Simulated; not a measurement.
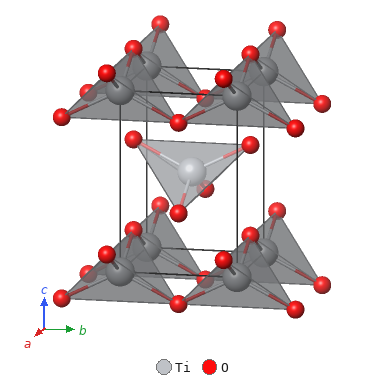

System: TiO₂, space group P4_2/nmc (No. 137) (cell built by us, not taken from a database). The picture shows the cell.

The given structure:
```
CELL_PARAMETERS angstrom
3.36716 0.00000 0.00000
0.00000 3.36716 0.00000
0.00000 0.00000 5.20516
ATOMIC_POSITIONS crystal
Ti 0.00000 0.00000 0.00000
Ti 0.50000 0.50000 0.50000
O 0.00000 0.50000 0.33736
O 0.00000 0.50000 0.83736
O 0.50000 0.00000 0.66264
O 0.50000 0.00000 0.16264
```

Computed with an electronic-structure code: Born effective charges by linear response at the zone centre, in units of the proton charge, Cartesian axes of the given cell; DFT, r2SCAN, plane waves, PAW. Level: r2SCAN, no spin polarisation.

periodic directions 3; potentials PAW; wave cutoff 500 eV; k mesh 6×6×4.

Predict the mean Born effective charge of each atom. The cases: Ti 1; Ti 2; O 1; O 2; O 3; O 4.

Ti 1 and Ti 2 share the largest size, 5.92 e, and the charges add up to 0.00 e. O 1, O 2, O 3 and O 4 are equally anisotropic; for O 1: its diagonal components run from −5.03 to −1.72 e.

```csv
atom,mean Born effective charge (e),Born charge xx (e),Born charge zz (e)
Ti 1,5.92,6.755,4.236
Ti 2,5.92,6.755,4.236
O 1,-2.96,-5.031,-2.118
O 2,-2.96,-1.724,-2.118
O 3,-2.96,-1.724,-2.118
O 4,-2.96,-5.031,-2.118
```

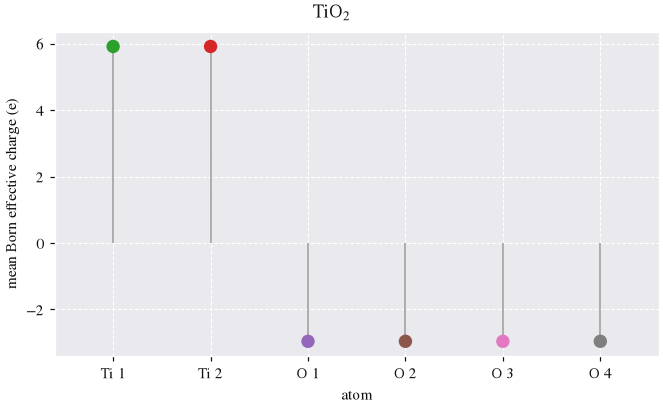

Caveats: empty bands loosely converged; reference bands not vouched for.

The run behind this (6 atoms in its input) needed 37 s of wall time on one NVIDIA H100 GPU, with 2 threads of AMD EPYC 7R13 (Zen 3). The host was shared, so the time is rough. The program was a development build.
